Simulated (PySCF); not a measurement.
## NMR shielding calculation of C4H11Al

The run: NMR shielding calculation of C4H11Al, SMILES C[C](C)(C)[AlH2]. Method and program: GIAO PBE0/pcSseg-1 NMR shielding, non-relativistic, gas phase (PySCF 2.14.0).

The geometry comes from this level: GFN2-xTB, MD frame at 425 fs, 600 K. It belongs to a series of runs on one base structure; here: MD frame at 425 fs, 600 K. Figures and captions count atoms from 1; the log counts them from 0 in places.

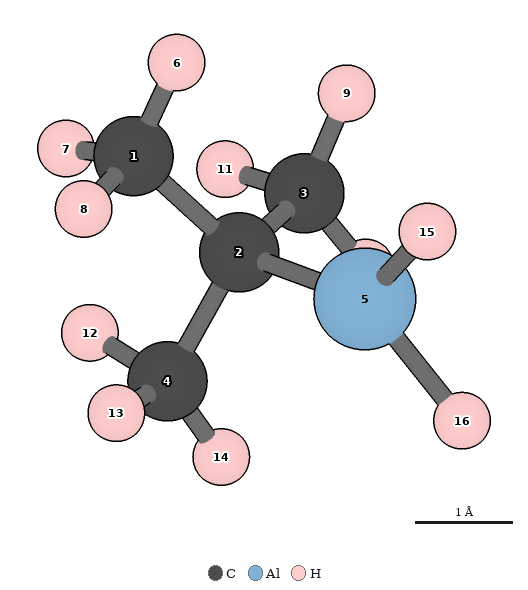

**Figure 1.** The structure (ball-and-stick view, seen at a tilt; atoms are numbered from 1 in the order of the input). Sticks mark near contacts.

Summary

- outcome: converged
- total energy: −401.066559 hartree
- HOMO: −6.87 eV
- LUMO: −1.50 eV
- dipole moment: 1.77 D
- isotropic shielding, C: 141.4 to 155.3 ppm
- isotropic shielding, Al: 274.1 ppm
- isotropic shielding, H: 24.8 to 31.6 ppm
- hardware: 1 CPU thread, shared host
- wall time: 35 s
- peak memory: 0.76 GiB

Input file
```
{"job": {"kind": "nmr", "xc": "PBE0", "basis": "pcSseg-1", "pop": false}, "charge": 0, "multiplicity": 1}
C     -1.437400    -1.097700     2.445000
C     -1.284700    -0.122000     1.184800
C     -1.670500     1.287000     1.545600
C     -2.152100    -0.734200     0.041400
Al     0.631100    -0.277800     0.508400
H     -0.790000    -0.791100     3.302700
H     -2.551300    -0.996000     2.627800
H     -1.228200    -2.124600     2.085300
H     -1.123800     1.694000     2.461000
H     -1.612300     1.818700     0.629000
H     -2.716700     1.225100     1.933500
H     -3.101200    -0.781400     0.674700
H     -1.910300    -1.738200    -0.102800
H     -2.216400    -0.197500    -0.878400
H      2.119100    -0.536500     1.119200
H      1.078600     0.240600    -0.955500
```

The first line tells a small driver script what to run in PySCF; the rest is the geometry in Å.

Command:
```bash
OMP_NUM_THREADS=1 python <driver script> task.json out
```

What the program printed
```
coarse grid: 12792 points
cycle   1  E = -400.9876492624  dE =  2.309e-02  |g| = 4.040e-01  |ddm| = 3.275e+00
cycle   2  E = -400.9723234195  dE =  1.533e-02  |g| = 4.832e-01  |ddm| = 8.279e-01
cycle   3  E = -401.0342920993  dE = -6.197e-02  |g| = 6.462e-02  |ddm| = 4.998e-01
cycle   4  E = -401.0353018955  dE = -1.010e-03  |g| = 2.562e-02  |ddm| = 8.799e-02
cycle   5  E = -401.0354553473  dE = -1.535e-04  |g| = 4.093e-03  |ddm| = 2.224e-02
cycle   6  E = -401.0354599518  dE = -4.604e-06  |g| = 6.963e-04  |ddm| = 5.454e-03
final grid: 115816 points
cycle   7  E = -401.0665429661  dE = -2.964e-05  |g| = 7.730e-03  |ddm| = 2.745e-02
cycle   8  E = -401.0665326586  dE =  1.031e-05  |g| = 9.880e-03  |ddm| = 1.626e-02
cycle   9  E = -401.0665588742  dE = -2.622e-05  |g| = 1.004e-03  |ddm| = 9.663e-03
cycle  10  E = -401.0665591018  dE = -2.275e-07  |g| = 1.946e-04  |ddm| = 9.587e-04
cycle  11  E = -401.0665591106  dE = -8.804e-09  |g| = 3.370e-05  |ddm| = 1.680e-04
cycle  12  E = -401.0665591108  dE = -2.001e-10  |g| = 1.359e-05  |ddm| = 4.317e-05
```

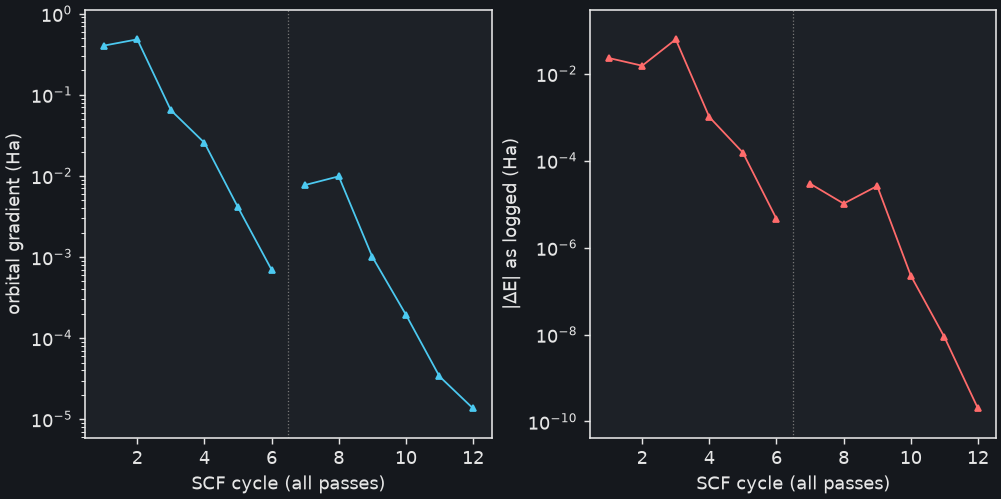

**Figure 2.** Convergence of the self-consistent field: orbital gradient and size of the energy change against the SCF cycle. The dotted line marks the change from a coarse to the final integration grid. The first 6 cycles use a coarse grid, the final grid takes over at cycle 7, and the field converges after 12 cycles in all.

```
converged SCF energy = -401.0665591108

GIAO shielding tensors (ppm)
atom      isotropic    diamagn.    paramagn.     s11        s22        s33       span
  0 C      141.438     250.707    -109.269    118.271    131.569    174.474     56.203
  1 C      153.998     253.395     -99.397    141.904    149.571    170.518     28.614
  2 C      155.301     246.042     -90.742    130.631    151.811    183.459     52.828
  3 C      153.925     245.406     -91.481    134.295    143.310    184.171     49.877
  4 Al     274.091     797.133    -523.043    195.500    237.906    388.866    193.366
  5 H       28.936      29.599      -0.663     25.258     26.280     35.271     10.013
  6 H       30.203      30.711      -0.508     28.224     28.629     33.756      5.532
  7 H       29.775      30.635      -0.860     26.168     27.356     35.800      9.631
  8 H       28.958      29.360      -0.401     24.819     26.537     35.519     10.701
  9 H       30.262      30.906      -0.644     25.244     27.918     37.625     12.380
 10 H       30.519      30.490       0.029     27.796     28.721     35.040      7.244
 11 H       30.026      30.370      -0.343     26.941     29.135     34.004      7.063
 12 H       31.620      32.714      -1.094     27.761     29.371     37.728      9.967
 13 H       30.395      30.485      -0.090     26.508     27.221     37.455     10.948
 14 H       24.835      29.575      -4.740     23.157     23.356     27.993      4.836
 15 H       25.270      30.343      -5.074     23.467     23.928     28.413      4.947
```

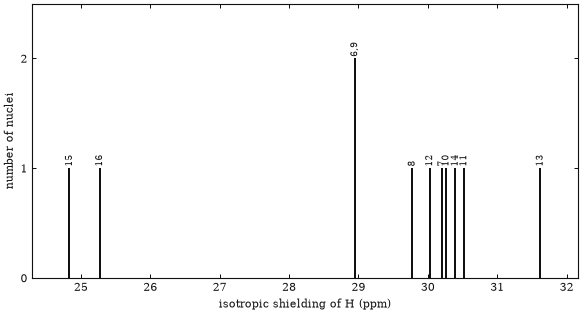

**Figure 3.** Isotropic shieldings of the hydrogen nuclei in this fixed geometry, labelled by atom number; shielding grows to the right, so chemical shift grows to the left. The least shielded is H15 (24.8 ppm), the most shielded H13 (31.6 ppm).

Hardware: one thread of Intel Xeon at 2.5 GHz. The machine was shared with other jobs.
